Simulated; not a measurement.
A series of calculations on CH$_{4}$N$_{2}$Si

## 1. Relaxation

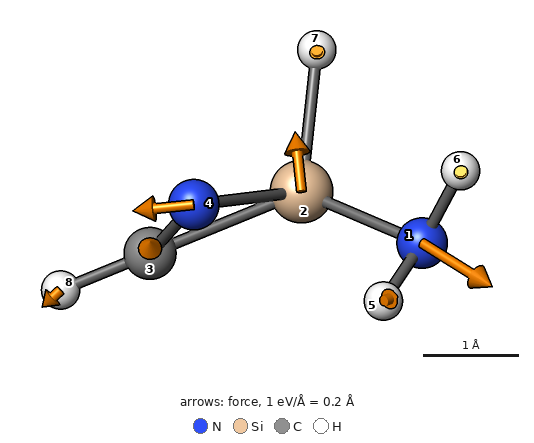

Starting geometry of CH₄N₂Si with the computed forces as orange arrows. The picture is a ball-and-stick view, seen at a tilt.

The run was meant to prepare an end point of a later path (torsion) calculation, from a guessed geometry; whether the relaxed structure still is that end point isn't judged here.

Computed with RKS B3LYP-D4/def2-SVP. Set-up: no spin polarisation; force threshold 0.015 eV/Å; at most 40 steps.

**What follows when this structure is relaxed?**

It isn't relaxed: the largest force vector, on N1, is 5.13 eV/Å. The final displacements follow the starting forces only in part (cosine between the two patterns 0.40). N4 moves most after the best rigid fit: 0.70 Å. By element the largest moves are N 0.70 Å, Si 0.51 Å, H 0.49 Å, C 0.13 Å. Among the contacts that change: N1–Si2 1.635 → 1.712 Å, C3–H8 1.067 → 1.106 Å, N1–H5 1.051 → 1.015 Å, Si2–H7 1.507 → 1.476 Å. Bond angles that change, for instance: N1–Si2–N4 92.8° → 123.3°, Si2–N1–H5 106.0° → 121.8°, N4–Si2–H7 102.6° → 117.5°. Over 11 accepted moves (12 points after the start) the energy falls by 1.592 eV. Largest force component: 3.4 eV/Å at the start, 0.01 eV/Å at the end. The line search rejected the trial step at point 5 of the run, counted from 0.

## 2. Relaxation

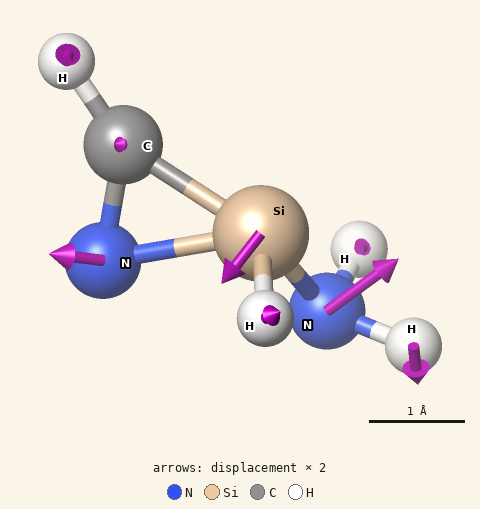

This is a relaxation of CH4N2Si. The starting structure is drawn; purple arrows show the displacements, magnified 2 times. The two geometries are superimposed by the best rigid fit.

The picture is a ball-and-stick view, seen from a free direction.

The run was meant to prepare an end point of a later path (torsion) calculation, from a guessed geometry; whether the relaxed structure still is that end point isn't judged here.

The calculation used RKS B3LYP-D4/def2-SVP.

The input:
```yaml
crystal:
  periodic: [false, false, false]
  atoms:
    - { symbol: "N", position_ang: [-0.6297, 1.3244, 0.025] }
    - { symbol: Si, position_ang: [0.2642, 0.1215, 0.6787] }
    - { symbol: C, position_ang: [1.50911, 0.5192, 1.84356] }
    - { symbol: "N", position_ang: [0.38438, 0.9552, 2.27032] }
    - { symbol: H, position_ang: [-1.2076, 0.8779, -0.7313] }
    - { symbol: H, position_ang: [-0.0379, 1.9579, -0.5342] }
    - { symbol: H, position_ang: [-0.67198, -1.02135, 0.97702] }
    - { symbol: H, position_ang: [2.49104, 0.4144, 2.24737] }
basis:
  gaussian: { orbitals: def2-SVP }
hamiltonian:
  xc: b3lyp
  dispersion: d4
relax:
  f_tol: 0.015
  max_steps: 40
```

Run as
```bash
dft run input.yaml --threads 1 --pin off --max-ram 2048MiB --backend cpu --events-out ev --progress --plain --runs-dir out
```

Q: Which element moves most?

A: Nitrogen: up to 0.49 Å, against 0.34 Å for silicon.

Q: What did the optimiser do to the structure, and how much energy did it gain?

A: The largest move after the best rigid fit is that of N1, 0.49 Å. Largest moves by element: N 0.49 Å, Si 0.34 Å, H 0.28 Å, C 0.07 Å. Among the contacts that change: N1–Si2 1.635 → 1.712 Å, C3–H8 1.067 → 1.106 Å, N1–H5 1.051 → 1.015 Å, Si2–H7 1.507 → 1.476 Å. Among the angles between lasting bonds that change: N1–Si2–N4 92.8° → 123.2°, N4–Si2–H7 102.6° → 117.6°, Si2–N1–H5 106.0° → 120.9°. Over 10 accepted moves (13 points after the start) the energy falls by 139.5 kJ/mol. The largest force component goes from 5.1 to 0.0063 eV/Å. The line search rejected the trial steps at points 3, 7, 12 of the run, counted from 0.

## 3. Path

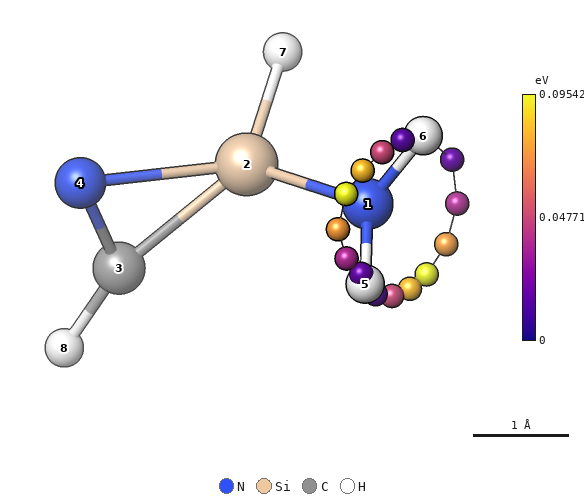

A nudged-elastic-band calculation for CH₄N₂Si. Images are numbered from 0 (start) to 8 (end). The start is drawn whole; smaller spheres mark the moving atoms (H) in the later images, joined by lines and coloured by the energy of the image relative to the start. A ball-and-stick model, seen at a tilt.

Level of theory: RKS B3LYP-D4/def2-SVP.

Input file:
```yaml
crystal:
  periodic: [false, false, false]
  atoms:
    - { symbol: "N", position_ang: [-0.600652, 1.360907, -0.140812] }
    - { symbol: Si, position_ang: [0.482786, 0.085604, 0.222903] }
    - { symbol: C, position_ang: [0.027687, -1.634517, 0.214852] }
    - { symbol: "N", position_ang: [0.710851, -1.357931, -0.844847] }
    - { symbol: H, position_ang: [-1.524675, 1.184815, -0.521088] }
    - { symbol: H, position_ang: [-0.255693, 2.282484, -0.390844] }
    - { symbol: H, position_ang: [1.676272, 0.62367, 0.903671] }
    - { symbol: H, position_ang: [-0.424577, -2.602133, 0.500364] }
basis:
  gaussian: { orbitals: def2-SVP }
hamiltonian:
  xc: b3lyp
  dispersion: d4
neb:
  order_check: false
  images: 7
  f_tol: 0.05
  max_iterations: 60
  initial_path: idpp
  final_atoms:
    - { symbol: "N", position_ang: [-0.60124233, 1.35976648, -0.14280611] }
    - { symbol: Si, position_ang: [0.48145531, 0.08462065, 0.22314418] }
    - { symbol: C, position_ang: [0.02794928, -1.63586141, 0.21388017] }
    - { symbol: "N", position_ang: [0.7125788, -1.35736173, -0.84470402] }
    - { symbol: H, position_ang: [-0.25573089, 2.28528929, -0.37641341] }
    - { symbol: H, position_ang: [-1.52087451, 1.18613586, -0.53465766] }
    - { symbol: H, position_ang: [1.67134899, 0.62488065, 0.90885404] }
    - { symbol: H, position_ang: [-0.42348565, -2.60457079, 0.49690181] }
```

Run as
```bash
dft run input.yaml --threads 1 --pin off --max-ram 2048MiB --backend cpu --events-out ev --progress --plain --runs-dir out
```

Q: What moves, how far, and at what cost in energy?

A: The motion is a rotation about the N1–Si2 bond. No bond forms or breaks between the ends. Among the angles between lasting bonds that change up to the highest image: N1–Si2–N4 123.3° → 118.6°, N1–Si2–H7 109.8° → 114.2°. The barrier is about 0.095 eV in both directions, with image 4 at the top; the ends have the same energy. The band converged in 8 iterations. The largest component of the band force went from 0.92 to 0.036 eV/Å. The climbing image converged on the top of the path. Its vibrational analysis gives one imaginary mode (213i cm⁻¹), as a transition state must have.

Wall-clock times: B3LYP-D4/def2-SVP relaxation (2 runs, 8 atoms), 40 to 43 s each; B3LYP-D4/def2-SVP vibrational analysis, 89 s; B3LYP-D4/def2-SVP path search (8 atoms), 2.7 min. They ran on one thread of Arm Neoverse V1. Each time covers all that its run computed. The hosts were shared, and the program was a development build.
